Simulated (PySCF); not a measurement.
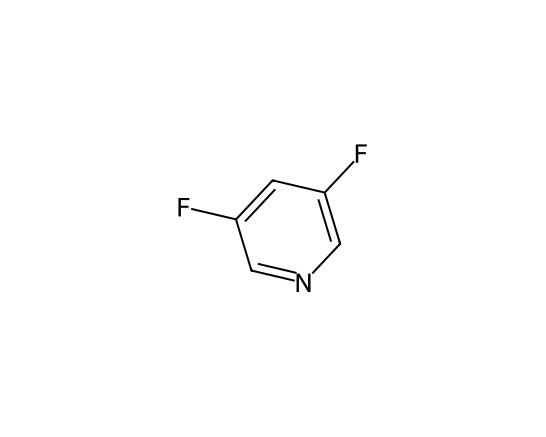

Figure drawn from computed geometries.

Skeletal drawing of a molecule.

> Give its SMILES.

Fc1cncc(F)c1

> Give the formula, hydrogens included.

C5H3F2N.

> An optimisation with GFN2-xTB gave a structure of which point group?

C2v.

The TDDFT CAM-B3LYP/def2-SVPD run behind this (11 atoms in its input) took 29 s on one thread (processor not recorded).
